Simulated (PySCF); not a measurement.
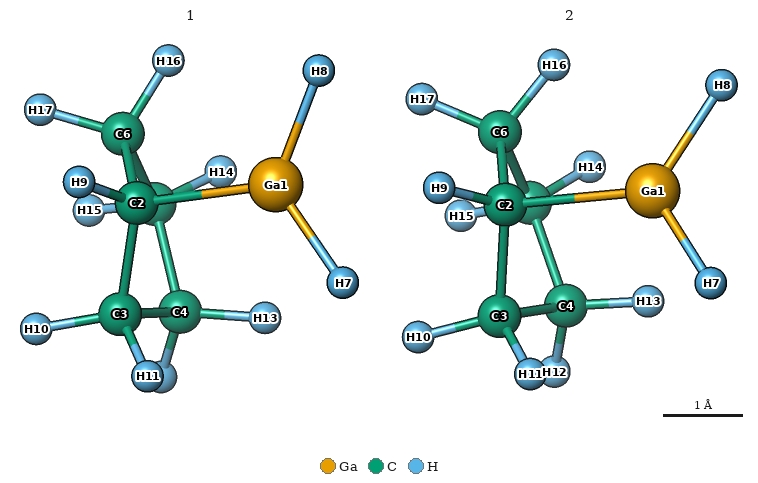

Two geometries of C$_{5}$H$_{11}$Ga, drawn at one scale. One is the start of a relaxation, the other its converged end. The picture is a ball-and-stick view, seen from a free direction.

These are results of PySCF, PBE0-D3(BJ)/def2-SVP geometry optimisation, gas phase, not measurements. 

Which geometry has the lower energy?

Structure 1 is the relaxed one. The start comes from GFN2-xTB. Its atoms were then displaced at random by about 0.01 Å. The largest move after the best rigid fit is that of an H atom, 0.60 Å. Largest moves by element: H 0.60 Å, C 0.13 Å, Ga 0.08 Å. Some distances before and after: C–Ga 2.069 → 1.985 Å, Ga–H 1.626 → 1.579 Å, C–C 1.490 → 1.526 Å, C–H 1.074 → 1.106 Å. Bond angles that change, for instance: Ga–C–H 114.8° → 105.2°, Ga–C–C 106.1° → 112.5°, H–Ga–H 115.4° → 119.8°. Among other motions, torsion angles change about C–Ga by about 20°. Over 14 geometry steps the energy falls by 19.3 kJ/mol. Cost: 4 min on 1 thread of Intel(R) Xeon(R) Platinum 8259CL CPU @ 2.50GHz, on a shared host.
